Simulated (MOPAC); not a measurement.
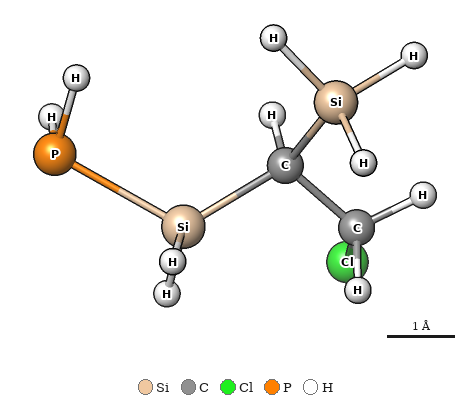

Fig. 1: The structure (ball-and-stick view, seen at a tilt).

**Excited-state calculation of C2H10ClPSi2 (part 1 of 3)**

The run: excited-state calculation of C2H10ClPSi2, SMILES [SiH3]C(CCl)[SiH2]P. Method and program: INDO/S, RHF, COSMO solvent dmso (MOPAC 23.2.5).

The geometry was optimised with AM1.

### Input (run.mop)
```
INDO 1SCF N**2=2.008 CIS C.I.=8 EPS=46.8 WRTCI=20 MAXCI=300 AUX(PRECISION=6) T=10M THREADS=1


Si 0.150393 1 -1.502932 1 -1.209854 1
C -0.060367 1 -0.407936 1 0.263988 1
C 0.820451 1 -1.017206 1 1.312933 1
Cl 0.325178 1 -0.668330 1 2.978826 1
Si 0.289493 1 1.372532 1 0.131704 1
P -1.259659 1 2.718847 1 -0.748270 1
H 1.556743 1 -1.528998 1 -1.612884 1
H -0.663184 1 -1.030431 1 -2.328483 1
H -0.257952 1 -2.865707 1 -0.872072 1
H -1.141004 1 -0.524493 1 0.566648 1
H 0.794966 1 -2.137255 1 1.261478 1
H 1.880069 1 -0.662934 1 1.240736 1
H 1.336070 1 1.719484 1 -0.813652 1
H 0.492777 1 2.013450 1 1.418687 1
H -1.714761 1 1.953278 1 -1.796562 1
H -2.358869 1 2.546806 1 0.063171 1
```

Hardware: 1 thread of Arm Neoverse V1, 24 GiB of memory available, shared host.

Launch command:
```bash
mopac run.mop
```

### The program's output
```
MOPAC v23.2.5
INDO CALCULATION RESULTS

 *  INDO       - The INDO Hamiltonian to be used
 *  MAXCI =  300 maximum CI states computed
 *  WRTCI =   20 maximum CI states printed
 *  CIS        - C.I. USES 1 ELECTRON EXCITATIONS ONLY
 *  C.I.=8     - 8 M.O.S TO BE USED IN C.I.
 *  EPS=46.8   - USE COSMO IMPLICIT SOLVATION MODEL
 *  N**2=2.008 - USED IN COSMO-CI
 *  1SCF       - DO 1 SCF AND THEN STOP
 *  THREADS=1  - MULTI-THREADING NOT USED
 *  AUX        - OUTPUT AUXILIARY INFORMATION
 *  WARNING: Specified print options may not behave as expected with INDO
INDO 1SCF N**2=2.008 CIS C.I.=8 EPS=46.8 WRTCI=20 MAXCI=300 AUX(PRECISION=6) T=10M THREADS=1

   ATOM   CHEMICAL          X               Y               Z
  NUMBER   SYMBOL      (ANGSTROMS)     (ANGSTROMS)     (ANGSTROMS)

     1      Si          0.15039300  *  -1.50293200  *  -1.20985400  *
     2       C         -0.06036700  *  -0.40793600  *   0.26398800  *
     3       C          0.82045100  *  -1.01720600  *   1.31293300  *
     4      Cl          0.32517800  *  -0.66833000  *   2.97882600  *
     5      Si          0.28949300  *   1.37253200  *   0.13170400  *
     6       P         -1.25965900  *   2.71884700  *  -0.74827000  *
     7       H          1.55674300  *  -1.52899800  *  -1.61288400  *
     8       H         -0.66318400  *  -1.03043100  *  -2.32848300  *
     9       H         -0.25795200  *  -2.86570700  *  -0.87207200  *
    10       H         -1.14100400  *  -0.52449300  *   0.56664800  *
    11       H          0.79496600  *  -2.13725500  *   1.26147800  *
    12       H          1.88006900  *  -0.66293400  *   1.24073600  *
    13       H          1.33607000  *   1.71948400  *  -0.81365200  *
    14       H          0.49277700  *   2.01345000  *   1.41868700  *
    15       H         -1.71476100  *   1.95327800  *  -1.79656200  *
    16       H         -2.35886900  *   2.54680600  *   0.06317100  *

          CARTESIAN COORDINATES

    NO.       ATOM           X           Y           Z

     1        Si          0.1504     -1.5029     -1.2099
     2         C         -0.0604     -0.4079      0.2640
     3         C          0.8205     -1.0172      1.3129
     4        Cl          0.3252     -0.6683      2.9788
     5        Si          0.2895      1.3725      0.1317
     6         P         -1.2597      2.7188     -0.7483
     7         H          1.5567     -1.5290     -1.6129
     8         H         -0.6632     -1.0304     -2.3285
     9         H         -0.2580     -2.8657     -0.8721
    10         H         -1.1410     -0.5245      0.5666
    11         H          0.7950     -2.1373      1.2615
    12         H          1.8801     -0.6629      1.2407
    13         H          1.3361      1.7195     -0.8137
    14         H          0.4928      2.0135      1.4187
    15         H         -1.7148      1.9533     -1.7966
    16         H         -2.3589      2.5468      0.0632

           Empirical Formula: C2 H10 Si2 Cl P  =    16 atoms

      MOLECULAR POINT GROUP   :   C1

      RHF CALCULATION, NO. OF DOUBLY OCCUPIED LEVELS = 19

 Summary of symmetry occupancy in each shell:

 SHELL
    1   19
    v   15
 TOTAL  34

                     MOLECULAR ORBITALS

    ROOT NO.    1           2           3           4           5           6

           -37.95715   -27.98047   -26.01892   -23.12558   -21.94581   -20.60097

  S Si   1   0.22264    -0.19377    -0.17662    -0.00562     0.53539     0.34616
 PX Si   1   0.00659     0.03979    -0.00796    -0.10043    -0.03791     0.08780
 PY Si   1   0.07306    -0.09641    -0.01138     0.07717    -0.07724     0.01515
 PZ Si   1   0.15256    -0.04569    -0.08412    -0.03012    -0.02694    -0.16545

  S  C   2   0.53983    -0.30161    -0.15862     0.24568    -0.07788    -0.13673
 PX  C   2   0.07342     0.09197    -0.03374    -0.22202    -0.12439     0.18784
 PY  C   2  -0.06322    -0.06925     0.12159     0.12438    -0.21395     0.15483
 PZ  C   2   0.09685     0.12472     0.03072    -0.00665    -0.18200    -0.19411

  S  C   3   0.54148     0.32751     0.01688    -0.33030    -0.08653    -0.06197
 PX  C   3  -0.08012     0.07107     0.03294    -0.22747    -0.05533     0.24839
 PY  C   3   0.05312    -0.05440     0.02740     0.17588    -0.26127     0.10490
 PZ  C   3  -0.10945     0.19980     0.21001     0.11769     0.06217     0.03807

  S Cl   4   0.19928     0.51672     0.45323     0.52747     0.24736     0.11959
 PX Cl   4   0.01849     0.06271     0.03375    -0.05366    -0.01574     0.05613
 PY Cl   4  -0.01194    -0.04668    -0.01238     0.04232    -0.06365     0.03861
 PZ Cl   4  -0.11436    -0.13459    -0.07149     0.00857     0.06240     0.07013

  S Si   5   0.21284    -0.30124     0.27881     0.06363    -0.29889     0.37797
 PX Si   5  -0.00911     0.09245    -0.09428    -0.03707    -0.07533     0.16810
 PY Si   5  -0.15701     0.03862     0.15329    -0.14410     0.08228     0.03227
 PZ Si   5   0.03277     0.07003    -0.03517     0.04781    -0.12365    -0.04375

  S  P   6   0.03936    -0.31938     0.57814    -0.25850     0.14034    -0.16522
 PX  P   6   0.00359    -0.00265    -0.03485     0.05906    -0.08417     0.19883
 PY  P   6  -0.02146     0.09617    -0.11801     0.01041    -0.01595    -0.00426
 PZ  P   6   0.00568    -0.01737     0.02607     0.01748    -0.04658     0.02714

  S  H   7   0.06179    -0.04801    -0.06282    -0.05925     0.21420     0.24697

  S  H   8   0.03872    -0.08660    -0.03337     0.05130     0.24852     0.20767

  S  H   9   0.06406    -0.03851    -0.07486    -0.03762     0.28735     0.10330

  S  H  10   0.23233    -0.17928    -0.04977     0.26336     0.03661    -0.25596

  S  H  11   0.22730     0.17537    -0.02517    -0.28246     0.15872    -0.10606

  S  H  12   0.22229     0.17199     0.02413    -0.27423    -0.14884     0.17872

  S  H  13   0.04691    -0.10484     0.10838    -0.02494    -0.10358     0.28335

  S  H  14   0.05763    -0.06838     0.13066     0.01720    -0.18624     0.17977

  S  H  15   0.02025    -0.15959     0.27885    -0.13599     0.11806    -0.13173

  S  H  16   0.01762    -0.14539     0.28125    -0.13689     0.09064    -0.17962

    ROOT NO.    7           8           9          10          11          12

           -18.11867   -16.85536   -16.63596   -15.48491   -14.32263   -13.42413

  S Si   1   0.07175    -0.13812    -0.06766    -0.03657    -0.00323    -0.02062
 PX Si   1   0.07741     0.12781    -0.17213    -0.03760    -0.25813     0.46754
 PY Si   1   0.10214     0.19549     0.21924     0.11883    -0.29545    -0.10304
 PZ Si   1  -0.09470     0.27588    -0.06969     0.16157     0.15551    -0.02099

  S  C   2   0.07953     0.09275     0.03513     0.05676    -0.03005    -0.00018
 PX  C   2   0.21870     0.21200    -0.29098    -0.12292    -0.13297    -0.14041
 PY  C   2   0.13095    -0.12990     0.19009     0.04040    -0.09319     0.24401
 PZ  C   2  -0.02544    -0.18888    -0.24809    -0.28729     0.05044     0.01459

  S  C   3  -0.02043    -0.08292     0.04511    -0.07920    -0.03342    -0.06126
 PX  C   3   0.17432    -0.03617     0.30423     0.33740     0.25800     0.08629
 PY  C   3   0.38738    -0.15007    -0.13172    -0.16905     0.11066    -0.16534
 PZ  C   3  -0.09252    -0.27297     0.30752    -0.06351    -0.15822     0.02845

  S Cl   4   0.08221     0.24713    -0.12782     0.11528     0.07673     0.00747
 PX Cl   4   0.03915    -0.10766     0.18600     0.06635     0.03748    -0.02687
 PY Cl   4   0.12558    -0.01419    -0.13071     0.00009     0.23589    -0.03729
 PZ Cl   4   0.06148     0.36847    -0.13351     0.35165     0.29726     0.09604

  S Si   5  -0.27349     0.00277    -0.01154     0.01420    -0.02472     0.06339
 PX Si   5  -0.01042     0.11352    -0.08072    -0.11114    -0.02910    -0.24454
 PY Si   5  -0.34058    -0.02695    -0.15182    -0.02276     0.12876    -0.09246
 PZ Si   5   0.03191    -0.29240    -0.23421     0.07969     0.16023     0.21158

  S  P   6   0.06917     0.02540    -0.06685    -0.03109     0.02376    -0.06955
 PX  P   6  -0.32577     0.09961     0.09755    -0.13136     0.12106     0.04797
 PY  P   6   0.02234    -0.05188    -0.13944     0.09477    -0.06673    -0.17395
 PZ  P   6  -0.13248    -0.22041    -0.21511     0.45877    -0.25499    -0.14331

  S  H   7   0.11059    -0.03066    -0.14875    -0.08356    -0.26623     0.44715

  S  H   8   0.07892    -0.23095     0.14603    -0.07689    -0.06664    -0.29505

  S  H   9  -0.07992    -0.18381    -0.16675    -0.07020     0.35297    -0.05143

  S  H  10  -0.14595    -0.16177     0.17989     0.06683     0.13023     0.10188

  S  H  11  -0.32113     0.08537     0.09094     0.09649    -0.09508     0.13113

  S  H  12   0.22258    -0.09076     0.20031     0.18720     0.24160    -0.00720

  S  H  13  -0.21436     0.21613     0.04827    -0.12446    -0.10515    -0.28700

  S  H  14  -0.22297    -0.20820    -0.23735     0.05895     0.16281     0.15130

  S  H  15   0.18920     0.15114     0.15693    -0.34148     0.19523     0.15129

  S  H  16   0.17053    -0.16335    -0.19333     0.31803    -0.21785    -0.13869

    ROOT NO.   13          14          15          16          17          18

           -12.92563   -12.66974   -12.19555   -12.02011   -11.77658   -11.43318

  S Si   1  -0.00627     0.01395     0.04493    -0.01259     0.01347    -0.11067
 PX Si   1  -0.21037     0.11018     0.03180     0.07504    -0.12179     0.00557
 PY Si   1   0.26411     0.24650     0.18164     0.04889    -0.05454    -0.16736
 PZ Si   1  -0.23517    -0.14164     0.11629    -0.00442     0.10104    -0.35206

  S  C   2  -0.02989    -0.01654     0.03809    -0.06350     0.03129    -0.04885
 PX  C   2   0.12331    -0.08023     0.02888    -0.20523     0.27106    -0.05627
 PY  C   2   0.02903    -0.26314    -0.19330    -0.03801     0.21774     0.19616
 PZ  C   2   0.01069     0.10600    -0.15305    -0.03614    -0.15140     0.41308

  S  C   3   0.04359     0.07168    -0.03812    -0.02347     0.01104     0.07250
 PX  C   3  -0.04930     0.04151    -0.13342     0.09146    -0.10963    -0.09141
 PY  C   3  -0.18560     0.11489    -0.03303    -0.14299    -0.12400    -0.10066
 PZ  C   3  -0.13773    -0.09599     0.07632     0.05114     0.04106    -0.17911

  S Cl   4   0.02588     0.01087    -0.01744    -0.00133    -0.00294     0.01283
 PX Cl   4  -0.28913    -0.00770     0.77255    -0.31476     0.06189     0.35317
 PY Cl   4  -0.07171     0.34807     0.17332     0.66930     0.50015     0.15659
 PZ Cl   4   0.19095     0.01677    -0.01370    -0.17289    -0.19462     0.42336

  S Si   5   0.04389    -0.15052    -0.02609     0.00016     0.10251     0.05674
 PX Si   5  -0.03232    -0.23156     0.14706     0.28844    -0.34933     0.00641
 PY Si   5  -0.00584     0.27255     0.09040     0.00220    -0.16534    -0.09175
 PZ Si   5   0.30642    -0.07012     0.20162    -0.00700    -0.06706    -0.18098

  S  P   6  -0.09226     0.23029    -0.04161    -0.14357    -0.01806    -0.08731
 PX  P   6  -0.09827     0.42131    -0.13555    -0.29348     0.16135    -0.05976
 PY  P   6  -0.08811     0.09128     0.03607    -0.01256    -0.19478    -0.11570
 PZ  P   6  -0.13815     0.10022    -0.12741    -0.06564     0.12562     0.07953

  S  H   7  -0.16163     0.16280     0.02456     0.08606    -0.17643     0.04427

  S  H   8   0.41597     0.14926    -0.02411    -0.03363    -0.01473     0.19014

  S  H   9  -0.25763    -0.32387    -0.14091    -0.07921     0.15246     0.01462

  S  H  10  -0.12027     0.11503    -0.04390     0.15425    -0.29941     0.11675

  S  H  11   0.19039    -0.11171     0.00582     0.11409     0.13711     0.15073

  S  H  12  -0.07671     0.11226    -0.14495     0.03740    -0.16306    -0.06560

  S  H  13  -0.21304    -0.14161    -0.02599     0.24546    -0.22754     0.16628

  S  H  14   0.30864    -0.05897     0.26327     0.04983    -0.12842    -0.21852

  S  H  15   0.15182    -0.14274     0.10531     0.08073    -0.04623    -0.02173

  S  H  16  -0.04722    -0.16878     0.00054     0.13138    -0.03831     0.08023

    ROOT NO.   19          20          21          22          23          24

           -10.61584     0.88958     1.41735     1.79708     3.35922     3.77644

  S Si   1  -0.02969     0.35105     0.48790    -0.22990     0.06152    -0.01003
 PX Si   1  -0.01162    -0.02173    -0.00614    -0.06738    -0.05262    -0.09583
 PY Si   1  -0.05962     0.05786    -0.01707     0.10047    -0.26437     0.15160
 PZ Si   1  -0.06173     0.08404    -0.08919    -0.00038    -0.32073     0.06363

  S  C   2   0.04942    -0.40737    -0.03655    -0.02898     0.48842    -0.17039
 PX  C   2  -0.01155    -0.08394    -0.01774    -0.06550    -0.02173    -0.00264
 PY  C   2   0.25675    -0.14294     0.25115    -0.04346    -0.03380     0.05465
 PZ  C   2  -0.02058     0.10377     0.05822    -0.25705    -0.06745     0.01225

  S  C   3  -0.03826     0.11912     0.18449     0.48657    -0.07328    -0.04282
 PX  C   3   0.00437    -0.06680    -0.05661    -0.14710     0.02967    -0.06395
 PY  C   3  -0.15328     0.05616     0.04195     0.11514    -0.03286     0.06322
 PZ  C   3   0.03745     0.00403     0.15715     0.40990     0.22245    -0.01954

  S Cl   4  -0.00298    -0.02112    -0.05593    -0.13208    -0.02850    -0.00187
 PX Cl   4   0.00836    -0.01051    -0.05009    -0.13088    -0.03798     0.00436
 PY Cl   4   0.09251     0.00641     0.03304     0.08988     0.03078    -0.00397
 PZ Cl   4   0.04367     0.07603     0.18533     0.42582     0.08876     0.00608

  S Si   5  -0.01519     0.52300    -0.36473     0.03266     0.11421    -0.03530
 PX Si   5   0.14476    -0.03520    -0.01997    -0.00061     0.28276     0.61747
 PY Si   5  -0.25875    -0.05905    -0.07536     0.00488     0.37095    -0.22350
 PZ Si   5   0.10839     0.00623     0.00349    -0.04190     0.11079     0.09354

  S  P   6   0.36813    -0.08601     0.07543    -0.01548    -0.00953     0.29449
 PX  P   6   0.09862    -0.14322     0.10470    -0.02307     0.00108     0.15638
 PY  P   6   0.72670     0.16533    -0.11915     0.03008    -0.02367    -0.38809
 PZ  P   6  -0.20096    -0.10404     0.06922    -0.01372     0.01109     0.22611

  S  H   7  -0.01639    -0.16605    -0.29412     0.21442    -0.05081     0.08692

  S  H   8   0.01593    -0.19416    -0.36015     0.03034    -0.17334    -0.03586
```

Timing: the MOPAC run behind this (16 atoms in its input) took 0.04 s (wall time) on one thread of Arm Neoverse V1. The machine was shared with other jobs, which can slow a run.
